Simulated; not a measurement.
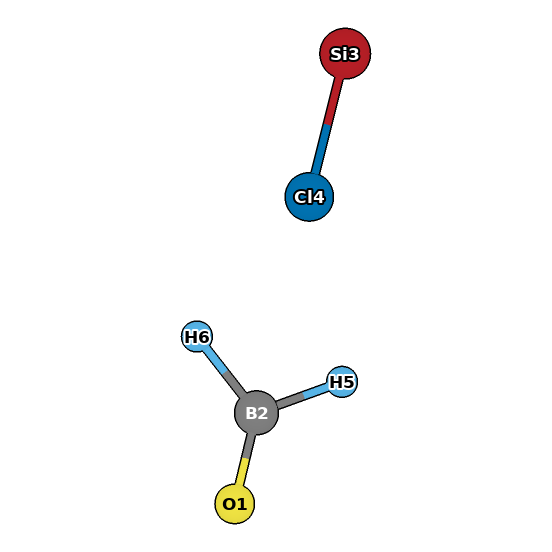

The computed structure is the end point of a PBE0-D4/def2-TZVP optimisation. No frequency run is at hand to confirm it as a minimum.

What are the angles O1–B2–H5, H5–B2–H6?

```json
{"angle": "O1–B2–H5", "degrees": "125.8"}
{"angle": "H5–B2–H6", "degrees": "108.2"}
```

Run time: the PBE0-D4/def2-TZVP run behind this (6 atoms in its input) took 33 s (wall time) on 2 threads of Arm Neoverse V1. The host was shared with other jobs. The program was a development build.
